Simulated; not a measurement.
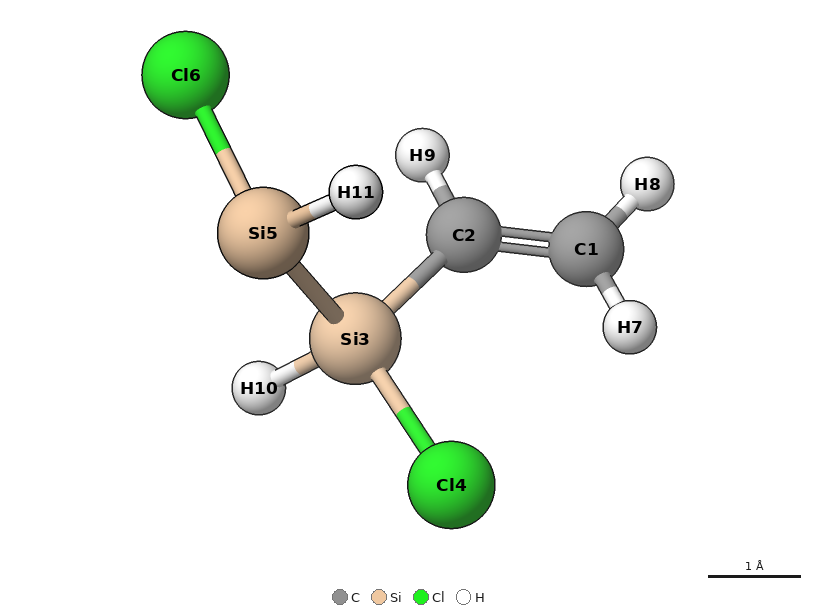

Orthographic view with a scale bar. State: neutral, doublet. The computed structure is the end point of a PBE-D4/def2-SVP optimisation. No frequency run is at hand to confirm it as a minimum.

Write Cartesian coordinates in Å in the frame of the picture: x to the right, y up, z towards the viewer, origin at the mean of the atomic positions.

```xyz
11
C2H5Cl2Si2
C    1.82   0.12  -0.94
C    0.48   0.28  -0.94
Si  -0.71  -0.86  -0.05
Cl   0.34  -2.46   0.80
Si  -1.72   0.30   1.74
Cl  -2.57   2.03   0.90
H    2.30  -0.73  -0.43
H    2.49   0.83  -1.45
H    0.03   1.15  -1.45
H   -1.76  -1.40  -0.97
H   -0.70   0.75   2.77
```

The run behind this (11 atoms in its input) needed 9.5 s of wall time on one NVIDIA H100 GPU, with 3 threads (processor not recorded). The GPU was shared, and the program was a development build.
